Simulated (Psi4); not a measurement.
**CH2I (SMILES [CH2]I): UCCSD(T)/def2-SVP (core potential, sweep point 4)**

Aim: the vertical doublet–quartet gap of CH2I at UCCSD(T)/def2-SVP (core potential, sweep point 4), from 2 runs. The job is set up through a Python script.

The calculation is run with Psi4 1.11.

4 further runs of the same task are left out: 4 set aside as unsound or not needed.

## 1. The system as given

CH2I has 4 atoms, charge 0, and is taken as a doublet. As SMILES, `[CH2]I`. The coordinates come from a PBE0-D4/def2-TZVP relaxation.

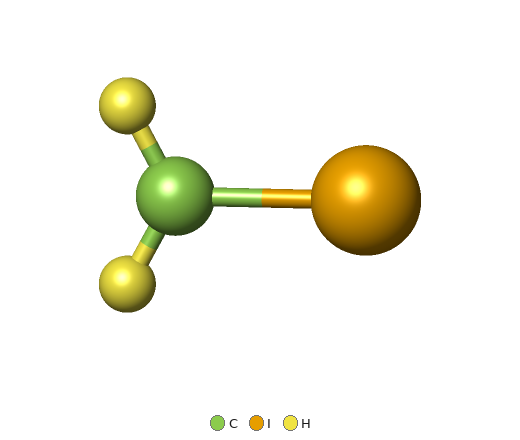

Viewed from a chosen angle; carbon green, iodine amber, hydrogen yellow.

## 2. A single-point energy at UCCSD(T)/def2-SVP (core potential, sweep point 4)

File run.py:

```python
import psi4

psi4.set_memory('1600 MB')
psi4.set_num_threads(1)
psi4.core.set_output_file('run.log', False)

geom = psi4.geometry("""
0 2
C     -0.070900    -0.169000    -0.184000
I      0.615100     1.076500     1.262900
H     -0.769400     0.220900    -0.907400
H      0.280600    -1.188700    -0.191800
symmetry c1
""")

psi4.set_options({
    'basis': 'def2-SVP',
    'reference': 'uhf',
    'puream': True,
    'scf_type': 'pk',
    'num_frozen_docc': 5,
    'd_convergence': 1e-05,
    'e_convergence': 1e-05,
    'maxiter': 150,
})

e = psi4.energy("ccsd(t)")
print(f'total energy {e:.8f} hartree = {e * 27.211386:.5f} eV')
for k, v in sorted(psi4.core.scalar_variables().items()):
    print(f'{k:45s} {v:18.10f}')
```

Launch:

```
$ python run.py
```

run.log:

```text
[...]
    !!!  WARNING: ECP capability is in beta. Please check occupations closely.  !!!
[...]
  Running in c1 symmetry.
[...]
  Nuclear repulsion =   55.047765745388432
[...]
  Multiplicity = 2
[...]
  Nalpha       = 17
  Nbeta        = 16
[...]
    Number of basis functions: 50
[...]
   @UHF iter   1:  -335.45386498772524   -3.69864e+00   7.84069e-03 DIIS/ADIIS
[...]
   @UHF iter  10:  -335.59805991948042   -1.01294e-06   2.36178e-06 DIIS
[...]
   @S^2 Observed:                7.713436947E-01
[...]
    Orbital Energies [Eh]
    ---------------------
    Alpha Occupied:
       1A    -11.294283     2A     -7.740123     3A     -5.595954
       4A     -5.585577     5A     -5.584139     6A     -2.292838
       7A     -2.287490     8A     -2.286177     9A     -2.274515
      10A     -2.274498    11A     -1.010009    12A     -0.835628
      13A     -0.633242    14A     -0.509364    15A     -0.475763
      16A     -0.370104    17A     -0.334453
    Alpha Virtual:
      18A      0.112061    19A      0.219639    20A      0.239772
      21A      0.434996    22A      0.510275    23A      0.551315
      24A      0.565872    25A      0.579315    26A      0.581853
[...]
  @UHF Final Energy:  -335.59805991948042
   => Energetics <=
    Nuclear Repulsion Energy =             55.0477657453884319
    One-Electron Energy =                -679.1114465462023873
    Two-Electron Energy =                 288.4656208813335070
    Total Energy =                       -335.5980599194804199
  UHF NO Occupations:
  HONO-2 :   15  A 1.9978013
  HONO-1 :   16  A 1.9938914
[...]
 Multipole Moments:
 ------------------------------------------------------------------------------------
     Multipole            Electronic (a.u.)      Nuclear  (a.u.)        Total (a.u.)
 ------------------------------------------------------------------------------------
 L = 1.  Multiply by 2.5417464519 to convert [e a0] to [Debye]
 Dipole X            :          6.4765500           -6.6170130           -0.1404630
 Dipole Y            :         11.7586053          -12.0135267           -0.2549215
 Dipole Z            :         13.6594737          -13.9555043           -0.2960306
 Magnitude           :                                                    0.4151493
[...]
      * MP2 total energy                      = -335.834863699159484
[...]
      * CCSD total energy                     = -335.860365019271569
[...]
      * CCSD(T) total energy                     = -335.867047665297775
```

Wall time 13 s (1 thread of Intel Xeon Platinum 8488C (Sapphire Rapids), shared host); peak memory 0.24 GiB.

## 3. The quartet

File calc.py:

```python
import psi4

psi4.set_memory(1600000000)
psi4.set_num_threads(1)
psi4.core.set_output_file('ch2i.out', False)

mol = psi4.geometry("""
0 4
C     -0.070900    -0.169000    -0.184000
I      0.615100     1.076500     1.262900
H     -0.769400     0.220900    -0.907400
H      0.280600    -1.188700    -0.191800
symmetry c1
""")

psi4.set_options({
    'reference': 'uhf',
    'puream': True,
    'scf_type': 'pk',
    'num_frozen_docc': 5,
    'd_convergence': 1e-05,
    'e_convergence': 1e-05,
    'maxiter': 150,
})

e_tot, wfn = psi4.energy("ccsd(t)/def2-SVP", return_wfn=True)
print('E =', round(e_tot, 9))
```

Launch:

```
$ python calc.py
```

ch2i.out:

```text
[...]
    !!!  WARNING: ECP capability is in beta. Please check occupations closely.  !!!
[...]
  Running in c1 symmetry.
[...]
  Nuclear repulsion =   55.047765745388432
[...]
  Multiplicity = 4
[...]
  Nalpha       = 18
  Nbeta        = 15
[...]
    Number of basis functions: 50
[...]
   @UHF iter   1:  -335.21704715251161   -3.46182e+00   9.39799e-03 ADIIS/DIIS
[...]
   @UHF iter   9:  -335.42587237350818   -8.02133e-07   4.80513e-06 DIIS
[...]
   @S^2 Observed:                3.772856000E+00
[...]
    Orbital Energies [Eh]
    ---------------------
    Alpha Occupied:
       1A    -11.221773     2A     -7.783891     3A     -5.645574
       4A     -5.628373     5A     -5.621598     6A     -2.338893
       7A     -2.332998     8A     -2.327248     9A     -2.316027
      10A     -2.314368    11A     -1.038630    12A     -0.872092
      13A     -0.613332    14A     -0.561281    15A     -0.476493
      16A     -0.464533    17A     -0.345838    18A     -0.194131
    Alpha Virtual:
      19A      0.220181    20A      0.246323    21A      0.401712
      22A      0.473151    23A      0.520442    24A      0.523290
      25A      0.535040    26A      0.538783    27A      0.542616
[...]
  @UHF Final Energy:  -335.42587237350818
   => Energetics <=
    Nuclear Repulsion Energy =             55.0477657453884319
    One-Electron Energy =                -678.4065291024196540
    Two-Electron Energy =                 287.9328909835230093
    Total Energy =                       -335.4258723735081844
  UHF NO Occupations:
  HONO-2 :   16  A 1.0000000
  HONO-1 :   17  A 1.0000000
[...]
 Multipole Moments:
 ------------------------------------------------------------------------------------
     Multipole            Electronic (a.u.)      Nuclear  (a.u.)        Total (a.u.)
 ------------------------------------------------------------------------------------
 L = 1.  Multiply by 2.5417464519 to convert [e a0] to [Debye]
 Dipole X            :          6.5959435           -6.6170130           -0.0210695
 Dipole Y            :         11.9756004          -12.0135267           -0.0379263
 Dipole Z            :         13.9113688          -13.9555043           -0.0441355
 Magnitude           :                                                    0.0618892
[...]
      * MP2 total energy                      = -335.644421124233872
[...]
      * CCSD total energy                     = -335.672175588745461
[...]
      * CCSD(T) total energy                     = -335.677734596844289
```

The script printed:

```text
E = -335.677734597
```

Run time: 15 s. Hardware: 1 thread of Intel Xeon Platinum 8488C (Sapphire Rapids), shared host; peak memory 0.24 GiB.

## 4. What came out

Level: UCCSD(T)/def2-SVP (core potential, sweep point 4), 5 core orbitals frozen.

| quantity | value |
| --- | --- |
| doublet: total energy | -335.86705 Eh |
| doublet: HOMO energy (Hartree–Fock orbitals) (highest over α and β) | -9.10 eV |
| doublet: LUMO energy (Hartree–Fock orbitals) (lowest over α and β) | 2.89 eV |
| doublet: correlation energy (5 core orbitals frozen) | -269.0 mEh |
| doublet: (T) correction | -6.68 mEh |
| doublet: ⟨S²⟩ of the reference determinant | 0.771 |
| doublet: T1 diagnostic | 0.021 |
| quartet: total energy | -335.67773 Eh |
| quartet: HOMO energy (Hartree–Fock orbitals) (highest over α and β) | -5.28 eV |
| quartet: LUMO energy (Hartree–Fock orbitals) (lowest over α and β) | -1.37 eV |
| quartet: correlation energy (5 core orbitals frozen) | -251.9 mEh |
| quartet: (T) correction | -5.56 mEh |
| quartet: ⟨S²⟩ of the reference determinant | 3.773 |
| quartet: T1 diagnostic | 0.018 |
| vertical energy of the quartet above the doublet | 5.151 eV |

In words: At this shape the quartet lies 5.15 eV (497 kJ/mol) above the doublet. The triples (doublet) make up 2.5 % of the correlation energy. The triples (quartet) make up 2.2 % of the correlation energy.
